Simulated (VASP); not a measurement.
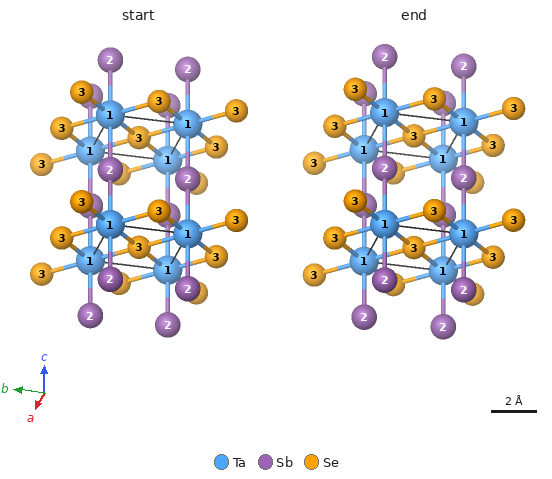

The structure of crystalline TaSbSe (a generated structure, set up in P4/mmm) before (left) and after (right) a relaxation, at one scale.

Style: ball-and-stick. Shown: the cell of the calculation, from a free direction.

The run lets cell and atoms move.

All numbers below come from Kohn-Sham DFT of a periodic cell, BLYP, VASP PAW PBE potentials, recommended (VASP).

Input
```
SYSTEM = TaSbSe
AGGAC = 1.0 ; AGGAX = 1.0
ALDAC = 0.0 ; ALDAX = 1.0
ALGO = Normal ; EDIFF = 1E-7
EDIFFG = 0.001 ; ENCUT = 600
GGA = B5 ; IBRION = 2
ISIF = 3 ; ISMEAR = -1
LASPH = .True. ; LCHARG = .False.
LREAL = .False. ; LWAVE = .False.
NELM = 100 ; NSW = 40
PREC = Accurate ; SIGMA = 0.05
```

Launched with:
```bash
cat potpaw_PBE.64/Ta_pv/POTCAR potpaw_PBE.64/Sb/POTCAR potpaw_PBE.64/Se/POTCAR > POTCAR
mpirun -np 1 vasp_std > vasp.out
```

Q: What changed between the two?

A: No atom moves by more than 0.005 Å relative to the cell. Cell: a = b 3.630 → 3.712 Å (+2.3 %), c 5.635 → 5.741 Å (+1.9 %). Volume +6.6 %. Near-neighbour distances that change, for instance: Ta1–Se3 2.567 → 2.625 Å, Ta1–Sb2 2.817 → 2.870 Å. The space group stays P4/mmm (No. 123). The energy falls by 27.3 meV per atom in 2 geometry steps. All forces vanish by symmetry, so only the cell relaxes. Pressure: 5.73 GPa at the start and −0.07 GPa at the end.

Time and hardware: the BLYP cell relaxation behind this (3 atoms in its input) needed 2.5 min (wall time) on one MPI rank of Intel Xeon Platinum 8488C (Sapphire Rapids). The host was shared with other jobs.
